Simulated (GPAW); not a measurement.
## CH5N: property calculation

System: CH5N, SMILES CN.
Method: revPBE/dz(dzp), RKS, dispersion D3(0), scalar-relativistic datasets (GPAW 26.7.0).

The atoms were displaced at random from an optimised geometry. Figures and captions count atoms from 1; the log counts them from 0 in places.

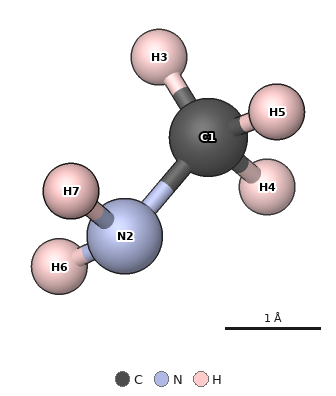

**Figure 1.** The input geometry (ball-and-stick view, seen at an oblique angle; atoms are numbered from 1 in the order of the input).

**Input (calc.py)**
```python
import numpy as np
from ase import Atoms
from ase.calculators.mixing import SumCalculator
from ase.units import Debye
from dftd3.ase import DFTD3
from gpaw import GPAW
from gpaw.analyse.hirshfeld import HirshfeldPartitioning

# Structure
mol = Atoms('CNHHHHH',
    positions=[[ -0.513463,  -0.074766,  -0.241664],
               [  0.796473,   0.322100,   0.158039],
               [ -0.972847,  -0.774542,   0.447398],
               [ -0.307536,  -0.663869,  -1.254937],
               [ -1.136783,   0.690502,  -0.525663],
               [  1.443924,  -0.344199,   0.419268],
               [  0.607301,   0.916038,   1.100711]])
mol.center(vacuum=5.0)

# Ground state
gpaw_calc = GPAW(mode='lcao',
                 basis='dz(dzp)',
                 h=0.22,
                 xc='revPBE',
                 maxiter=120,
                 legacy_gpaw=True,
                 txt='-')
mol.calc = SumCalculator([DFTD3(method='revPBE', damping='d3zero'), gpaw_calc])

energy = mol.get_potential_energy()
print(f'Energy: {energy:.5f} eV')
forces = mol.get_forces()
print('Forces (eV/Ang)')
for symbol, f in zip(mol.symbols, forces):
    print(f'{symbol:2} {f[0]:9.4f} {f[1]:9.4f} {f[2]:9.4f}')
dipole = gpaw_calc.get_dipole_moment(mol) / Debye
print(f'Dipole: {np.linalg.norm(dipole):.3f} D')
homo, lumo = gpaw_calc.get_homo_lumo()
print(f'HOMO                    {homo:.3f} eV')
print(f'LUMO: {lumo:.3f} eV')
print(f'Gap = {lumo - homo:.3f} eV')
hirshfeld = HirshfeldPartitioning(gpaw_calc)
charges = hirshfeld.get_charges()
volumes = hirshfeld.get_effective_volume_ratios()
for symbol, q, v in zip(mol.symbols, charges, volumes):
    print(f'{symbol:2} charge {q:7.3f}  volume ratio {v:6.3f}')
```

Hardware: 1 thread of Intel Xeon (Granite Rapids), 96 GiB of memory available, shared host.

Command:
```bash
python calc.py
```

**The program's output**
```
___ ___ ___ _ _ _
 |   |   |_  | | | |
 | | | | | . | | | |
 |__ |  _|___|_____|  26.7.0
 |___|_|

units:  Angstrom and eV
cores:  1
OpenMP: False

Versions:
  Python: 3.12.14
  ASE:    3.29.0
  Numpy:  2.5.5
  Scipy:  1.18.1
  Libxc:  7.0.0

        _gpaw.cpython-312-x86_64-linux-gnu.so

Input parameters:
  basis: dz(dzp)
  h: 0.22
  maxiter: 120
  mode: lcao
  xc: revPBE

System changes: positions, numbers, cell, pbc, initial_charges, initial_magmoms

Initialize ...

species:
  C:
    name:    Carbon
    Z:       6.0
    valence: 4
    core:    2
    charge:  0.0  # [|e|]
    file:    C.revPBE.gz
    compensation charges:
      type: gauss
      rc: 0.20  # [Å]
      lmax: 2
    cutoffs:
      filter: 1.14  # [Å]
      core: 1.14  # [Å]
    projectors
    | kind |    occ | energy [eV] | rcut [Å] |
    |------|--------|-------------|----------|
    |   2s |  2.000 |     -13.783 |    0.635 |
    |   2p |  2.000 |      -5.237 |    0.635 |
    |    s |        |      13.429 |    0.635 |
    |    p |        |      21.974 |    0.635 |
    |    d |        |       0.000 |    0.635 |

    LCAO basis set for C:
      Name: dz(dzp)
      File: C.dzp.basis.gz
      Number of radial functions: 4
      Number of spherical harmonics: 8
        l=0, rc=5.5469 Bohr: 2s-sz confined orbital
        l=1, rc=6.6719 Bohr: 2p-sz confined orbital
        l=0, rc=3.0312 Bohr: 2s-dz split-valence wave
        l=1, rc=3.7500 Bohr: 2p-dz split-valence wave
      Number of RI-basis functions 0

  N:
    name:    Nitrogen
    Z:       7.0
    valence: 5
    core:    2
    charge:  0.0  # [|e|]
    file:    N.revPBE.gz
    compensation charges:
      type: gauss
      rc: 0.18  # [Å]
      lmax: 2
    cutoffs:
      filter: 1.11  # [Å]
      core: 0.96  # [Å]
    projectors
    | kind |    occ | energy [eV] | rcut [Å] |
    |------|--------|-------------|----------|
    |   2s |  2.000 |     -18.619 |    0.603 |
    |   2p |  3.000 |      -7.035 |    0.529 |
    |    s |        |       8.592 |    0.603 |
    |    p |        |      20.177 |    0.529 |
    |    d |        |       0.000 |    0.577 |

    LCAO basis set for N:
      Name: dz(dzp)
      File: N.dzp.basis.gz
      Number of radial functions: 4
      Number of spherical harmonics: 8
        l=0, rc=4.8594 Bohr: 2s-sz confined orbital
        l=1, rc=6.0625 Bohr: 2p-sz confined orbital
        l=0, rc=2.6094 Bohr: 2s-dz split-valence wave
        l=1, rc=3.2656 Bohr: 2p-dz split-valence wave
      Number of RI-basis functions 0

  H:
    name:    Hydrogen
    Z:       1.0
    valence: 1
    core:    0
    charge:  0.0  # [|e|]
    file:    H.revPBE.gz
    compensation charges:
      type: gauss
      rc: 0.15  # [Å]
      lmax: 2
    cutoffs:
      filter: 0.85  # [Å]
      core: 0.53  # [Å]
    projectors
    | kind |    occ | energy [eV] | rcut [Å] |
    |------|--------|-------------|----------|
    |   1s |  1.000 |      -6.547 |    0.476 |
    |    s |        |      20.664 |    0.476 |
    |    p |        |       0.000 |    0.476 |

    LCAO basis set for H:
      Name: dz(dzp)
      File: H.dzp.basis.gz
      Number of radial functions: 2
      Number of spherical harmonics: 2
        l=0, rc=6.4219 Bohr: 1s-sz confined orbital
        l=0, rc=3.6094 Bohr: 1s-dz split-valence wave
      Number of RI-basis functions 0

Reference energy: -2575.362589  # eV

Spin-paired calculation

Convergence criteria:
 Maximum [total energy] change in last 3 cyles: 0.0005 eV / valence electron
 Maximum integral of absolute [dens]ity change: 0.0001 electrons / valence electron
 Maximum integral of absolute [eigenst]ate change: 4e-08 eV^2 / valence electron
 Maximum number of scf [iter]ations: 120
 (Square brackets indicate name in SCF output, whereas a 'c' in
 the SCF output indicates the quantity has converged.)

Symmetries present (total): 1

  ( 1  0  0)
  ( 0  1  0)
  ( 0  0  1)

1 k-point (Gamma)
1 k-point in the irreducible part of the Brillouin zone
       k-points in crystal coordinates                weights
   0:     0.00000000    0.00000000    0.00000000          1/1

Wave functions: LCAO
  Diagonalizer: Serial LAPACK
  Atomic Correction: dense with blas
  Data-type: float

Occupation numbers: # Zero width

Eigensolver
   LCAO using direct dense diagonalizer

Densities:
  Coarse grid: 56*52*56 grid
  Fine grid: 112*104*112 grid
  Total Charge: 0.000000

Density mixing:
  Method: separate
  Backend: msr1
  Linear mixing parameter: 0.05
  old densities: 10
  Width of damping distribution: 1.1
  Damping of long wavelength oscillations: 1  # (no daming)

Hamiltonian:
  XC and Coulomb potentials evaluated on a 112*104*112 grid
  Using the revPBE Exchange-Correlation functional
  Interpolation: tri-quintic (5. degree polynomial)
  Poisson solver: FastPoissonSolver using
    Stencil: 6*3+1=19 point O(h^6) finite-difference Laplacian
    FFT axes: []
    FST axes: [np.int64(1), np.int64(0), np.int64(2)]

XC parameters: revPBE with 2 nearest neighbor stencil

Memory estimate:
  Process memory now: 251.24 MiB
  Calculator: 78.90 MiB
    Density: 56.63 MiB
      Arrays: 31.40 MiB
      Localized functions: 1.69 MiB
      Mixer: 23.54 MiB
    Hamiltonian: 20.68 MiB
      Arrays: 20.54 MiB
      XC: 0.00 MiB
      Poisson: 0.00 MiB
      vbar: 0.14 MiB
    Wavefunctions: 1.59 MiB
      C [qnM]: 0.00 MiB
      S, T [2 x qmm]: 0.01 MiB
      P [aqMi]: 0.00 MiB
      BasisFunctions: 1.58 MiB
      Eigensolver: 0.00 MiB

Total number of cores used: 1

Number of atoms: 7
Number of atomic orbitals: 26
Number of bands in calculation: 13
Number of valence electrons: 14
Bands to converge: occupied

... initialized

Initializing position-dependent things.

Density initialized from atomic densities
        .------------------------------.
       /|                              |
      / |                              |
     /  |                              |
    /   |                              |
   /    |                              |
  /     |                              |
 *      |                              |
 |      |                              |
 |      |             H                |
 |      |                              |
 |      |        HC   NH               |
 |      |                              |
 |      |         H                    |
 |      |                              |
 |      .------------------------------.
 |     /                              /
 |    /                              /
 |   /                              /
 |  /                              /
 | /                              /
 |/                              /
 *------------------------------*

Atomic positions and initial magnetic moments

Positions:
   0 C      5.623320    5.699776    6.013273    ( 0.0000,  0.0000,  0.0000)
   1 N      6.933256    6.096642    6.412976    ( 0.0000,  0.0000,  0.0000)
   2 H      5.163936    5.000000    6.702335    ( 0.0000,  0.0000,  0.0000)
   3 H      5.829247    5.110673    5.000000    ( 0.0000,  0.0000,  0.0000)
   4 H      5.000000    6.465044    5.729274    ( 0.0000,  0.0000,  0.0000)
   5 H      7.580707    5.430343    6.674205    ( 0.0000,  0.0000,  0.0000)
   6 H      6.744084    6.690580    7.355648    ( 0.0000,  0.0000,  0.0000)

Unit cell:
           periodic     x           y           z      points  spacing
  1. axis:    no    12.580707    0.000000    0.000000    56     0.2247
  2. axis:    no     0.000000   11.690580    0.000000    52     0.2248
  3. axis:    no     0.000000    0.000000   12.355648    56     0.2206

  Lengths:  12.580707  11.690580  12.355648
  Angles:   90.000000  90.000000  90.000000

Effective grid spacing dv^(1/3) = 0.2234

iter:   1 00:00:01   -33.166318        c
iter:   2 00:00:01   -32.778404        c -0.72
iter:   3 00:00:02   -31.214186        c -0.75
iter:   4 00:00:02   -31.144541        c -1.24
iter:   5 00:00:02   -31.143039        c -1.87
iter:   6 00:00:03   -31.142721c       c -2.47
iter:   7 00:00:03   -31.142711c       c -3.02
iter:   8 00:00:03   -31.142709c       c -3.69
iter:   9 00:00:04   -31.142709c       c -3.99
iter:  10 00:00:04   -31.142709c       c -4.79c

Converged after 10 iterations.

Dipole moment: (-0.109242, -0.172671, 0.259963) |e|*Ang

Energy contributions relative to reference atoms: (reference = -2575.362589)

Kinetic:        +35.125479
Potential:      -36.679880
External:        +0.000000
XC:             -30.281101
Entropy (-ST):   +0.000000
Local:           +0.692792
SIC:             +0.000000
--------------------------
Free energy:    -31.142709
Extrapolated:   -31.142709

 Band  Eigenvalues  Occupancy
    0    -22.17244    2.00000
    1    -16.42074    2.00000
    2    -11.93342    2.00000
    3    -10.99686    2.00000
    4    -10.46103    2.00000
    5     -8.17917    2.00000
    6     -4.72189    2.00000
    7      1.39749    0.00000
    8      2.76096    0.00000
    9      3.34633    0.00000
   10      4.09774    0.00000
   11      4.95125    0.00000
   12      7.16414    0.00000

Fermi level: -1.66220

Gap: 6.119 eV
Transition (v -> c):
  (s=0, k=0, n=6, [0.00, 0.00, 0.00]) -> (s=0, k=0, n=7, [0.00, 0.00, 0.00])
No difference between direct/indirect transitions
Energy: -31.21429 eV

Forces in eV/Ang:
  0 C     2.39947   -4.69179   -2.85660
  1 N    -1.62366    5.84655    2.55850
  2 H    -1.12071   -0.71809    0.55427
  3 H    -0.95167    0.61097    1.47805
  4 H    -2.03420    2.79500   -0.58979
  5 H     2.30540   -3.07642    0.69682
  6 H     1.10212   -0.91366   -1.96149

Forces (eV/Ang)
C     2.3810   -4.6945   -2.8667
N    -1.5831    5.8600    2.5716
H    -1.1317   -0.7326    0.5721
H    -0.9465    0.6015    1.4618
H    -2.0466    2.8087   -0.5931
H     2.3040   -3.0814    0.6926
H     1.0996   -0.9091   -1.9585
Dipole: 1.588 D
HOMO                    -4.722 eV
LUMO: 1.397 eV
Gap = 6.119 eV
C  charge  -0.031  volume ratio  0.857
N  charge  -0.206  volume ratio  0.959
H  charge   0.011  volume ratio  0.695
H  charge   0.018  volume ratio  0.711
H  charge   0.036  volume ratio  0.673
H  charge   0.094  volume ratio  0.672
H  charge   0.078  volume ratio  0.689
```

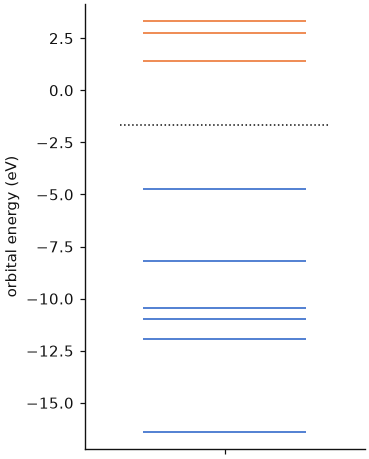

**Figure 2.** Orbital energies near the frontier; the dotted line parts filled from empty levels, and levels within 0.02 eV of each other stand side by side. Highest filled −4.72 eV, lowest empty 1.40 eV, 6.12 eV apart.

**Results in brief**

```json
{"quantity": "outcome", "value": "converged"}
{"quantity": "energy relative to the program's reference atoms", "value": "−31.2143 eV"}
{"quantity": "dispersion energy", "value": "−0.002630 hartree"}
{"quantity": "basis functions", "value": "26"}
{"quantity": "largest force", "value": "6.592 eV/Å"}
{"quantity": "HOMO", "value": "−4.72 eV"}
{"quantity": "LUMO", "value": "1.40 eV"}
{"quantity": "dipole moment", "value": "1.59 D"}
{"quantity": "wall time", "value": "5.9 s"}
{"quantity": "peak memory", "value": "0.41 GiB"}
```

**Remarks**

On so coarse a grid the energy depends on the position of the molecule, which gives spurious forces.
